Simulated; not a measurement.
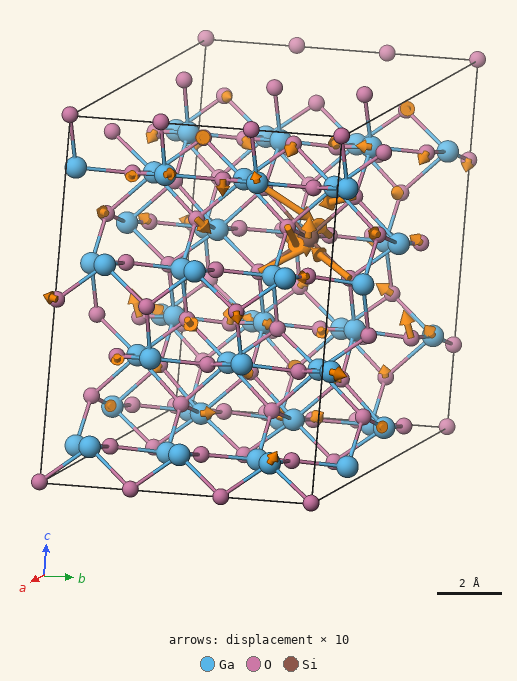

This is a relaxation of a defect cell of composition Ga₄₇O₇₂Si (cell charge +1). The starting structure is drawn; orange arrows show the displacements, 10 times their true length.

The picture is a ball-and-stick view of the cell of the calculation (origin shifted), seen slightly off an axis.

The calculation used an electronic-structure code, DFT, PBEsol, PAW, plane waves. Set-up: plane-wave cutoff 420 eV; k-point mesh 1 × 1 × 1; mesh shifted by (0.25, 0.25, 0.25); no spin polarisation; atoms relaxed in a fixed cell; force threshold 0.03 eV/Å; at most 80 steps.

Which element moves most?

Answer. Oxygen: up to 0.20 Å, against 0.11 Å for gallium.

Describe the change and its energy.

Answer. The energy falls by 2.786 eV per cell of the calculation in 5 geometry steps. Largest force component: 3.3 eV/Å at the start, 0.025 eV/Å at the end. The atom that moves furthest is an O atom (0.20 Å roughly along [−1 3 1]). By element the largest moves are O 0.20 Å, Ga 0.11 Å, Si 0.07 Å. The lattice vectors keep their values. Among the contacts that change: O–Si 2.121 → 1.897 Å, O–Si 2.052 → 1.852 Å, O–Si 2.069 → 1.898 Å, O–Si 1.938 → 1.789 Å. Bond angles that change, for instance: O–Ga–O 82.5° → 72.3°, O–Ga–O 82.5° → 72.7°, Ga–O–Si 120.5° → 129.0°. The run took 6.8 s on 1 × NVIDIA GB200 with 8 threads of Arm Neoverse-V2, peak memory 2.1 GiB.

Limits of the set-up: the cell is charged, on a uniform background, and energies carry no finite-size correction.
